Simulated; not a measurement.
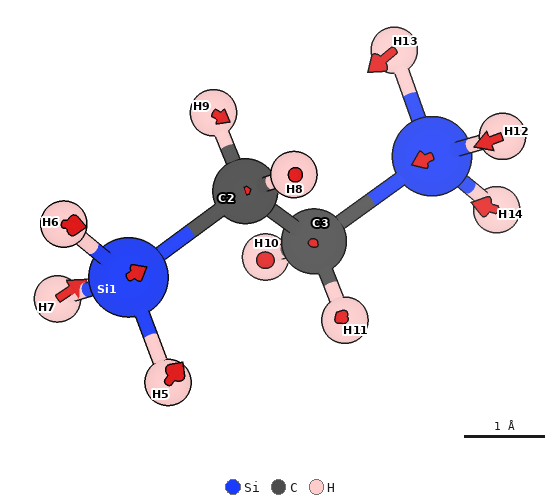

This is a relaxation of C$_{2}$H$_{10}$Si$_{2}$. The starting structure is drawn; red arrows show the displacements, 10 times their true length. The two geometries are superimposed by the best rigid fit.

The picture is a ball-and-stick view, seen from a free direction.

The start comes from PBE-D4/def2-SVP.

Method: RKS PBE0-D4/def2-TZVP.

Input
```yaml
crystal:
  periodic: [false, false, false]
  atoms:
    - {symbol: Si, position_ang: [-0.653630, 2.212217, -0.263495]}
    - {symbol: C, position_ang: [-0.132096, 0.559883, 0.517870]}
    - {symbol: C, position_ang: [0.137991, -0.552606, -0.516308]}
    - {symbol: Si, position_ang: [0.634024, -2.212839, 0.264931]}
    - {symbol: H, position_ang: [-1.921517, 2.029077, -1.057311]}
    - {symbol: H, position_ang: [-0.892037, 3.262294, 0.790168]}
    - {symbol: H, position_ang: [0.419946, 2.702891, -1.200543]}
    - {symbol: H, position_ang: [-0.930245, 0.251991, 1.229320]}
    - {symbol: H, position_ang: [0.769373, 0.744859, 1.143024]}
    - {symbol: H, position_ang: [0.944830, -0.249641, -1.219861]}
    - {symbol: H, position_ang: [-0.759385, -0.728918, -1.150085]}
    - {symbol: H, position_ang: [-0.456179, -2.693013, 1.188283]}
    - {symbol: H, position_ang: [1.896138, -2.050243, 1.072165]}
    - {symbol: H, position_ang: [0.868987, -3.262052, -0.790459]}
basis:
  gaussian: {orbitals: def2-TZVP}
hamiltonian: {xc: pbe0, dispersion: d4}
relax: {f_tol: 0.005, max_steps: 150}
```

Launched with:
```bash
dft run in.yaml --threads 4 --pin off --events-out ev --progress --plain --max-ram 10444MiB
```

What did the optimiser do to the structure, and how much energy did it gain?

After 5 geometry steps the energy has fallen by 1.10 kcal/mol. Largest force component: 0.41 eV/Å at the start, 0.0021 eV/Å at the end. The largest move after the best rigid fit is that of H13, 0.053 Å. By element the largest moves are H 0.053 Å, Si 0.032 Å, C 0.011 Å. Near-neighbour distances that change, for instance: C3–Si4 1.901 → 1.878 Å, Si1–H5 1.507 → 1.489 Å, C2–H8 1.113 → 1.096 Å, C2–C3 1.543 → 1.534 Å.

A run of the PBE0-D4/def2-TZVP relaxation behind this (14 atoms in its input) took 17 s on 4 threads of AMD EPYC 7B13. The host was shared with other jobs. The program was a development build.
